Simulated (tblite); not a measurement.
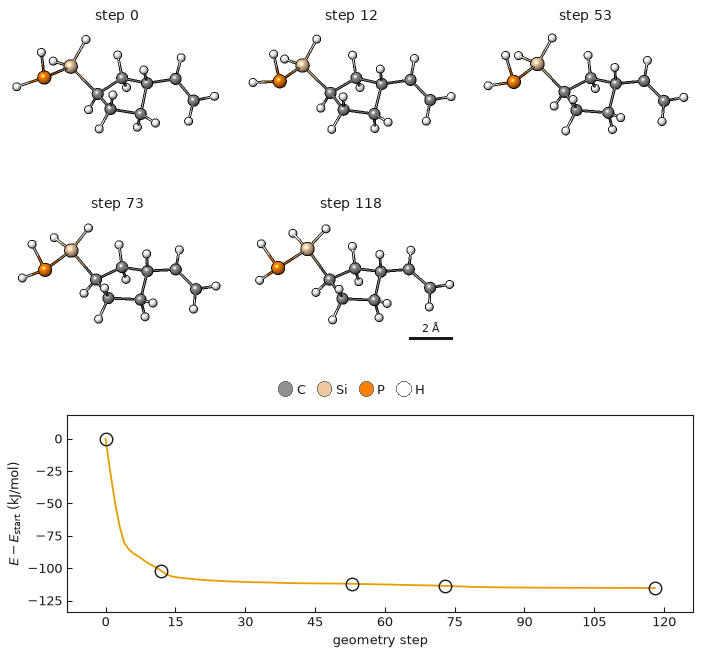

Frames of a relaxation of C7H15PSi, marked on the history of the run. Style: ball-and-stick. Shown at a tilt.

Computed with GFN2-xTB geometry optimisation, gas phase (tblite). 

Describe the path.

Answer. An H atom moves most after the best rigid fit: 0.92 Å. Largest moves by element: H 0.92 Å, Si 0.43 Å, C 0.25 Å, P 0.17 Å. Near-neighbour distances that change, for instance: H–P 1.468 → 1.382 Å, P–Si 2.181 → 2.240 Å, C–C 1.492 → 1.546 Å, H–P 1.436 → 1.383 Å. Among the angles between lasting bonds that change: H–P–H 110.4° → 92.4°, Si–P–H 108.6° → 95.5°, C–C–C 119.1° → 126.4°. Among other motions, torsion angles change about P–Si by about 45°, C–C by about 25°, C–C by about 25°. Over 118 geometry steps the energy falls by 115.3 kJ/mol. Cost: 3 s on 1 thread of Intel(R) Xeon(R) Processor @ 2.70GHz, with other jobs on the host. From step 0 to 12: an H atom moves most (0.29 Å), energy −102.2 kJ/mol. From step 12 to 53: an H atom moves most (0.33 Å), energy −9.83 kJ/mol. From step 53 to 73: H atoms move most (0.37 Å), energy −1.65 kJ/mol. From step 73 to 118: an H atom moves most (0.34 Å), energy −1.58 kJ/mol.

```tsv
step	E − E(0), kJ/mol
0	0.00
1	-25.70
2	-48.82
3	-67.54
4	-80.54
5	-85.56
6	-88.70
7	-90.81
8	-93.36
9	-95.88
10	-97.88
16	-107.37
21	-109.12
27	-110.30
33	-110.93
38	-111.38
44	-111.73
50	-111.89
55	-112.23
61	-112.68
67	-113.15
73	-113.70
78	-114.36
84	-114.75
90	-114.97
95	-115.10
101	-115.16
107	-115.20
112	-115.25
118	-115.28
```
